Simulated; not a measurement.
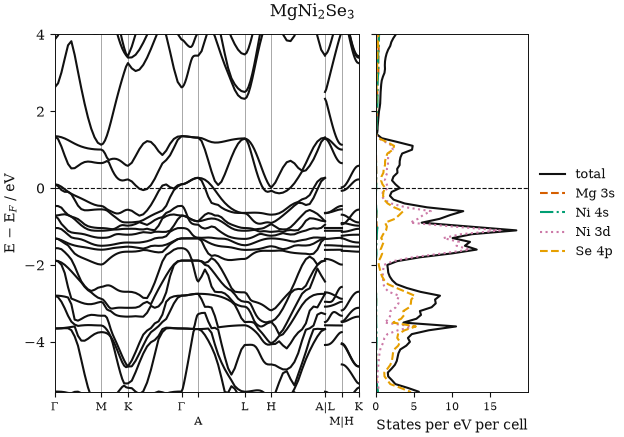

Band structure and density of states. Energies are counted from the Fermi level. The partial curves are projected on Löwdin-orthogonalised atomic shells.

**What lattice type does the k path imply?**

A hexagonal (primitive) lattice: the path Γ–M–K–Γ–A–L–H–A|L–M|H–K runs through the special points of its Brillouin zone.

The material is MgNi2Se3, space group P-3m1 (No. 164), 6 atoms in the cell; a = 3.69 Å, b = 3.69 Å, c = 8.85 Å, α = 90.00°, β = 90.00°, γ = 120.00°.

Computed with an electronic-structure code: DFT PBE, scalar-relativistic, plane waves, PAW, spin-polarised, 12×12×4 k mesh, 420 eV cutoff.

**Metal, semiconductor or insulator?**

A metal: bands cross the Fermi level along this path.

**Where is the tallest peak in the window, and which states make it?**

The tallest peak in the window is at −1.1 eV; by projected weight it is Ni 3d (85 %).

The structure is an invented one, so it need not be a known or stable phase.

Run time: the run behind this (6 atoms in its input, 2 SCF iterations) took 2.8 min (wall time) on one thread of Intel Xeon 6975P-C (Granite Rapids), with a peak memory of 0.97 GiB. The host was shared, so the time is rough. The program was a development build.
